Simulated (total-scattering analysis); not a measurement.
# From Cu₁₀Ni₉₀ to Cu₈₀Ni₂₀: structure factor and composition

The plot shows four simulated samples from Cu₁₀Ni₉₀ to Cu₈₀Ni₂₀ at 1990 K that differ in atom fraction of Cu. The method: classical molecular dynamics, EAM Cu-Ni potential (Onat and Durukanoglu, J. Phys.: Condens. Matter 26, 035404 (2014)). Each curve is an average over some 8 ps.

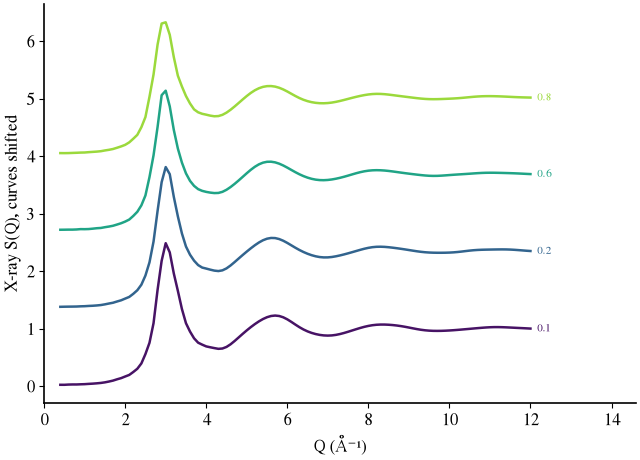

| atom fraction of Cu | density (g/cm³) | highest peak of S(Q) (Å⁻¹) | S there |
| --- | --- | --- | --- |
| 0.1 | 7.54 | 3.02 | 2.50 |
| 0.2 | 7.51 | 3.02 | 2.46 |
| 0.6 | 7.50 | 2.97 | 2.47 |
| 0.8 | 7.50 | 2.96 | 2.33 |

The highest peak of S(Q) moves from 3.02 to 2.96 Å⁻¹ between the first and the last composition.

Measured cost of this study's runs, whether or not they are used above (LAMMPS, 600 atoms), all on 1 thread of Arm Neoverse V2, shared host:

| run | formula | wall time |
| --- | --- | --- |
| dynamics of 13293 steps in all | CuNi9 | 15 s |
| dynamics of 13287 steps in all | CuNi4 | 14 s |
| dynamics of 13287 steps in all | Cu3Ni2 | 14 s |
| dynamics of 13266 steps in all | Cu4Ni | 14 s |
